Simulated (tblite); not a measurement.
## Run report: C4H13FSi2, geometry relaxation

C4H13FSi2, SMILES FCCCC([SiH3])[SiH3], computed with GFN2-xTB geometry optimisation, gas phase (tblite 0.8.0).

It belongs to a series of runs on one base structure; here: terminal C group replaced by H.

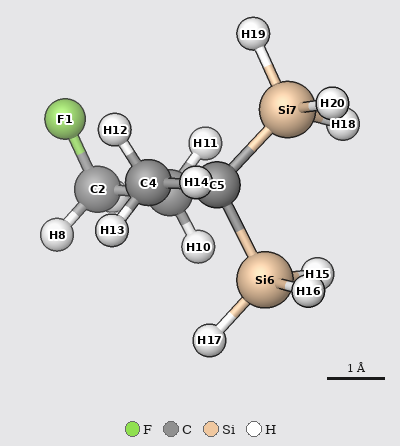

**Figure 1.** The structure as given in the input (ball-and-stick view, seen at a tilt; atoms are numbered from 1 in the order of the input).

Input file:
```
{"job": {"kind": "relax", "xc": "GFN2-xTB", "basis": "xTB"}, "charge": 0, "multiplicity": 1}
F      2.954700    -0.344900     1.226300
C      2.657600    -0.237500    -0.114800
C      1.180300    -0.428000    -0.287100
C      0.481500     0.688500     0.495000
C     -1.021800     0.594600     0.397300
Si    -1.536700     0.760200    -1.405900
Si    -1.779100    -0.923100     1.099400
H      3.047800     0.699600    -0.528400
H      3.190400    -1.062200    -0.677500
H      0.936900    -0.415000    -1.353400
H      0.939000    -1.429900     0.169300
H      0.856300     0.674200     1.539900
H      0.776400     1.644100     0.045200
H     -1.433700     1.479800     0.906100
H     -1.478900    -0.579200    -1.988500
H     -2.926300     1.222500    -1.388500
H     -0.653500     1.680800    -2.127800
H     -1.793000    -2.095200     0.203200
H     -1.206300    -1.308900     2.406600
H     -3.196700    -0.609700     1.380800
```

The first line tells a small driver script what to run in tblite; the rest is the geometry in Å.

Machine: 1 CPU thread, shared host.

Command:
```bash
OMP_NUM_THREADS=1 python <driver script> task.json out
```

Log:
```
step      E/eV     max force
  0    -635.84793    2.040
  1    -635.97126    0.689
  2    -636.01235    0.524
  3    -636.04902    0.471
  4    -636.07610    0.457
  5    -636.09567    0.303
  6    -636.10774    0.183
  7    -636.11594    0.202
  8    -636.12354    0.207
  9    -636.13067    0.266
 10    -636.13626    0.241
 11    -636.14064    0.146
 12    -636.14459    0.159
 13    -636.14824    0.126
 14    -636.15134    0.159
 15    -636.15387    0.149
 16    -636.15610    0.115
 17    -636.15809    0.107
 18    -636.15971    0.086
 19    -636.16097    0.081
 20    -636.16210    0.079
 21    -636.16318    0.085
 22    -636.16411    0.074
 23    -636.16486    0.060
 24    -636.16553    0.053
 25    -636.16619    0.061
 26    -636.16679    0.062
 27    -636.16726    0.055
 28    -636.16764    0.045
 29    -636.16801    0.049
 30    -636.16841    0.048
 31    -636.16878    0.048
 32    -636.16910    0.037
 33    -636.16937    0.039
 34    -636.16965    0.043
 35    -636.16990    0.036
 36    -636.17012    0.038
 37    -636.17030    0.032
 38    -636.17045    0.029
 39    -636.17062    0.026
 40    -636.17081    0.034
 41    -636.17102    0.040
 42    -636.17123    0.039
 43    -636.17145    0.036
 44    -636.17166    0.036
 45    -636.17188    0.044
 46    -636.17209    0.033
 47    -636.17226    0.030
 48    -636.17240    0.025
 49    -636.17253    0.034
 50    -636.17267    0.036
 51    -636.17281    0.026
 52    -636.17293    0.022
 53    -636.17303    0.022
 54    -636.17312    0.025
 55    -636.17322    0.024
 56    -636.17331    0.026
 57    -636.17341    0.032
 58    -636.17353    0.037
 59    -636.17368    0.034
 60    -636.17385    0.034
 61    -636.17398    0.026
 62    -636.17409    0.030
 63    -636.17421    0.029
 64    -636.17434    0.023
 65    -636.17447    0.022
 66    -636.17455    0.018
 67    -636.17461    0.017
 68    -636.17465    0.017
 69    -636.17469    0.015
 70    -636.17473    0.014
 71    -636.17477    0.015
 72    -636.17481    0.017
 73    -636.17487    0.016
 74    -636.17491    0.016
 75    -636.17495    0.017
 76    -636.17498    0.013
 77    -636.17501    0.012
 78    -636.17504    0.013
 79    -636.17506    0.012
 80    -636.17509    0.013
 81    -636.17511    0.010
```

Trajectory as extended XYZ (Å, eV, eV/Å), 5 of the 82 frames kept, from step=0 to step=81:
```
20
Properties=species:S:1:pos:R:3:forces:R:3 step=0 energy=-635.84793
F     2.9547   -0.3449    1.2263    0.3920   0.1300  -0.4320
C     2.6576   -0.2375   -0.1148    0.9880  -1.1610  -0.8220
C     1.1803   -0.4280   -0.2871   -0.3230  -0.3750   0.7410
C     0.4815    0.6885    0.4950    0.3420  -0.0570  -0.0470
C    -1.0218    0.5946    0.3973    0.2970   1.2610  -0.2330
Si   -1.5367    0.7602   -1.4059   -0.4700   0.0350  -0.3770
Si   -1.7791   -0.9231    1.0994   -1.0460  -1.3210   1.1500
H     3.0478    0.6996   -0.5284   -0.1440   0.1450   0.4510
H     3.1904   -1.0622   -0.6775   -0.1300   0.5060   0.7500
H     0.9369   -0.4150   -1.3534   -0.0810  -0.0510   0.2580
H     0.9390   -1.4299    0.1693   -0.0480   0.8650  -0.5440
H     0.8563    0.6742    1.5399   -0.3410  -0.0330  -0.4610
H     0.7764    1.6441    0.0452    0.2040   0.0080   0.1560
H    -1.4337    1.4798    0.9061    0.0350  -0.2120   0.1020
H    -1.4789   -0.5792   -1.9885   -0.0100   0.0310  -0.2660
H    -2.9263    1.2225   -1.3885    0.0460   0.0460  -0.1660
H    -0.6535    1.6808   -2.1278   -0.0680   0.0070  -0.0130
H    -1.7930   -2.0952    0.2032    0.1550   0.1570   0.1010
H    -1.2063   -1.3089    2.4066    0.0710   0.0630  -0.2660
H    -3.1967   -0.6097    1.3808    0.1310  -0.0430  -0.0810
20
Properties=species:S:1:pos:R:3:forces:R:3 step=20 energy=-636.16210
F     3.1383   -0.3850    1.1927   -0.0450  -0.0100   0.0170
C     2.7290   -0.2926   -0.1168    0.0010  -0.0030  -0.0050
C     1.2195   -0.4379   -0.2375   -0.0340   0.0330   0.0350
C     0.4779    0.6771    0.4942   -0.0660   0.0240   0.0020
C    -1.0472    0.5988    0.3500   -0.0250  -0.0290  -0.0210
Si   -1.6210    0.7843   -1.4642    0.0120  -0.0040   0.0210
Si   -1.8192   -0.9451    1.1763    0.0400   0.0570  -0.0370
H     3.0662    0.6843   -0.4780    0.0180   0.0130  -0.0010
H     3.2442   -1.0925   -0.6562    0.0590  -0.0100  -0.0330
H     0.9724   -0.4141   -1.3014   -0.0150  -0.0350   0.0440
H     0.9230   -1.4062    0.1704   -0.0230   0.0090  -0.0100
H     0.7485    0.6438    1.5543    0.0010  -0.0320  -0.0260
H     0.8230    1.6413    0.1053    0.0160  -0.0110  -0.0130
H    -1.4459    1.4685    0.8896    0.0130  -0.0650  -0.0230
H    -1.5593   -0.4997   -2.1683    0.0230   0.0030  -0.0150
H    -3.0004    1.2678   -1.5154   -0.0040   0.0120   0.0420
H    -0.7515    1.7395   -2.1595    0.0030   0.0190   0.0050
H    -1.7279   -2.1038    0.2803    0.0110   0.0100   0.0430
H    -1.1442   -1.2585    2.4387    0.0170   0.0320  -0.0230
H    -3.2305   -0.6592    1.4425   -0.0010  -0.0140  -0.0030
20
Properties=species:S:1:pos:R:3:forces:R:3 step=40 energy=-636.17081
F     3.1115   -0.4208    1.2069   -0.0110  -0.0190   0.0110
C     2.7187   -0.3028   -0.1058    0.0150  -0.0040  -0.0010
C     1.2108   -0.4553   -0.2355    0.0010  -0.0010  -0.0060
C     0.4704    0.6699    0.4787   -0.0100   0.0030  -0.0040
C    -1.0505    0.5930    0.3262   -0.0240   0.0000  -0.0160
Si   -1.6258    0.8046   -1.4807   -0.0090   0.0050  -0.0150
Si   -1.7986   -0.9416    1.1769   -0.0150  -0.0210   0.0150
H     3.0500    0.6867   -0.4380    0.0120   0.0030  -0.0120
H     3.2521   -1.0823   -0.6593    0.0160  -0.0040  -0.0030
H     0.9630   -0.4527   -1.2980   -0.0020   0.0020  -0.0140
H     0.9134   -1.4181    0.1842   -0.0030   0.0060   0.0120
H     0.7352    0.6364    1.5394    0.0060   0.0150   0.0000
H     0.8245    1.6282    0.0842    0.0120  -0.0010  -0.0050
H    -1.4524    1.4563    0.8705    0.0010   0.0060  -0.0020
H    -1.5407   -0.4535   -2.2306    0.0020   0.0210   0.0220
H    -3.0139    1.2708   -1.4826    0.0220  -0.0130  -0.0080
H    -0.7756    1.7962   -2.1531   -0.0240  -0.0050   0.0230
H    -1.6824   -2.1356    0.3345    0.0160   0.0070  -0.0030
H    -1.0969   -1.1777    2.4414   -0.0150  -0.0010   0.0040
H    -3.2178   -0.6910    1.4375    0.0100  -0.0010   0.0000
20
Properties=species:S:1:pos:R:3:forces:R:3 step=61 energy=-636.17398
F     3.0904   -0.4809    1.2227   -0.0060   0.0030  -0.0020
C     2.7188   -0.3257   -0.0928    0.0020  -0.0110   0.0000
C     1.2095   -0.4567   -0.2431    0.0140   0.0000  -0.0040
C     0.4717    0.6834    0.4512    0.0080  -0.0090   0.0030
C    -1.0524    0.5975    0.3251    0.0060   0.0080  -0.0090
Si   -1.6450    0.8186   -1.4737   -0.0010  -0.0010  -0.0100
Si   -1.7845   -0.9417    1.1840    0.0130   0.0140  -0.0180
H     3.0749    0.6640   -0.4003   -0.0220  -0.0140   0.0040
H     3.2463   -1.1027   -0.6557    0.0140  -0.0050   0.0010
H     0.9762   -0.4657   -1.3091   -0.0110   0.0070   0.0070
H     0.8974   -1.4101    0.1878    0.0050   0.0050  -0.0130
H     0.7517    0.6760    1.5085    0.0040   0.0200   0.0030
H     0.8181    1.6318    0.0257   -0.0020  -0.0050   0.0230
H    -1.4481    1.4595    0.8759   -0.0050   0.0030   0.0030
H    -1.5018   -0.4196   -2.2445   -0.0020   0.0000   0.0010
H    -3.0503    1.2255   -1.4761    0.0010  -0.0090   0.0050
H    -0.8366    1.8620   -2.1166   -0.0140  -0.0010   0.0010
H    -1.6114   -2.1388    0.3565    0.0020  -0.0080   0.0020
H    -1.1144   -1.1417    2.4714   -0.0080  -0.0010   0.0000
H    -3.2159   -0.7241    1.3999    0.0020   0.0030   0.0040
20
Properties=species:S:1:pos:R:3:forces:R:3 step=81 energy=-636.17511
F     3.0765   -0.5044    1.2330    0.0030  -0.0010   0.0090
C     2.7201   -0.3425   -0.0856    0.0020  -0.0010   0.0030
C     1.2114   -0.4540   -0.2488   -0.0050   0.0030   0.0010
C     0.4799    0.6898    0.4467   -0.0040   0.0010   0.0030
C    -1.0443    0.6060    0.3218    0.0020   0.0050  -0.0020
Si   -1.6555    0.8198   -1.4719   -0.0020   0.0000   0.0050
Si   -1.7743   -0.9341    1.1796   -0.0050   0.0020  -0.0010
H     3.0873    0.6446   -0.3863    0.0020   0.0010  -0.0050
H     3.2456   -1.1237   -0.6448    0.0030   0.0020  -0.0010
H     0.9838   -0.4523   -1.3158   -0.0010   0.0010  -0.0030
H     0.8852   -1.4062    0.1735    0.0030   0.0000  -0.0090
H     0.7597    0.6842    1.5043    0.0030  -0.0030   0.0000
H     0.8291    1.6381    0.0236   -0.0030  -0.0050  -0.0020
H    -1.4412    1.4672    0.8736    0.0040  -0.0020  -0.0010
H    -1.4792   -0.4072   -2.2531    0.0040  -0.0040  -0.0010
H    -3.0750    1.1729   -1.4526   -0.0050  -0.0030   0.0000
H    -0.8976    1.8977   -2.1171    0.0050   0.0040   0.0010
H    -1.5793   -2.1378    0.3669   -0.0040  -0.0060  -0.0040
H    -1.1273   -1.1234    2.4800    0.0020   0.0050   0.0030
H    -3.2101   -0.7242    1.3699   -0.0050   0.0000   0.0060
```

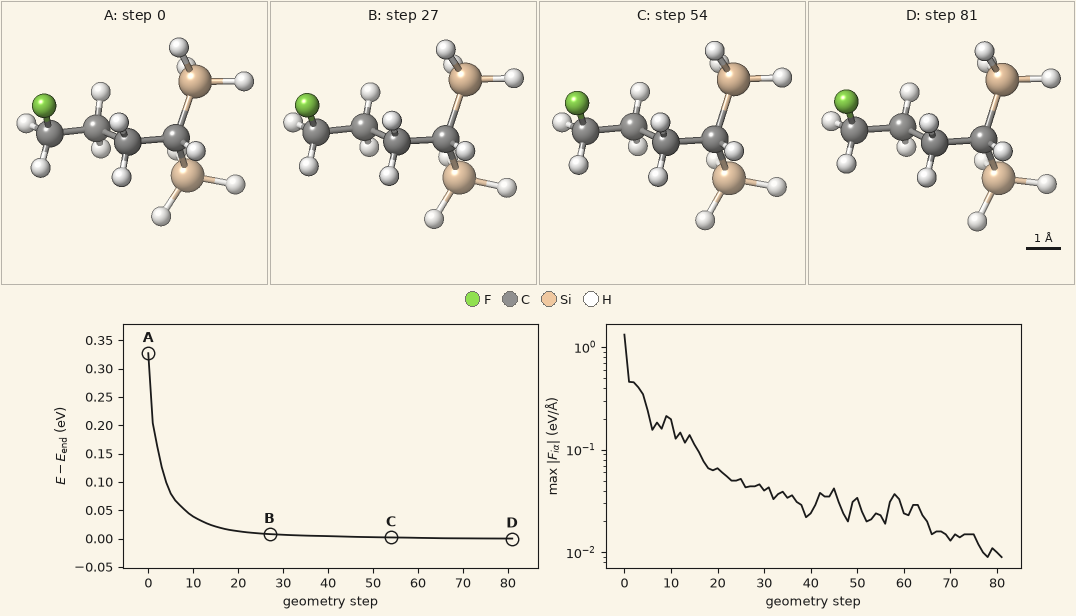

**Figure 2.** Frames of the relaxation (ball-and-stick view, seen at a tilt) above the curves, on which the letters mark them (steps are counted from 0).

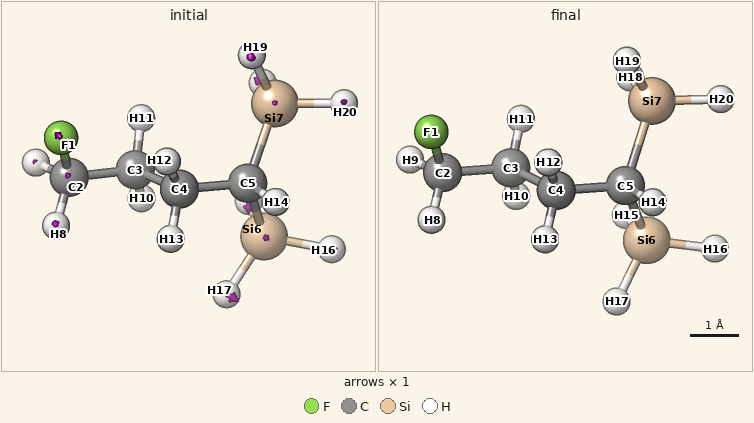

**Figure 3.** Before (left) and after (right) the relaxation, at one scale (ball-and-stick view, seen at a tilt). The pink arrows give the displacements, at true length. The energy falls by 0.327 eV in 81 geometry steps. Largest force component: 1.3 eV/Å at the start, 0.009 eV/Å at the end. The largest move after the best rigid fit is that of H17, 0.33 Å. Largest moves by element: H 0.33 Å, F 0.20 Å, Si 0.15 Å, C 0.13 Å. Among the contacts that change: C5–Si7 1.836 → 1.908 Å, C2–H9 1.132 → 1.095 Å, C3–H11 1.127 → 1.092 Å, C5–Si6 1.883 → 1.907 Å. Among the angles that change: C5–Si6–H15 106.9° → 111.7°, H19–Si7–H20 105.0° → 109.7°, F1–C2–H8 110.9° → 106.4°. (Atoms are counted from 1 in the order of the input.)

Summary:

```tsv
quantity	value
outcome	converged
total energy	−636.1751 eV
wall time	1.7 s
peak memory	0.18 GiB
```

Hardware used: one thread of Intel Xeon at 2.5 GHz. The machine was shared with other jobs.
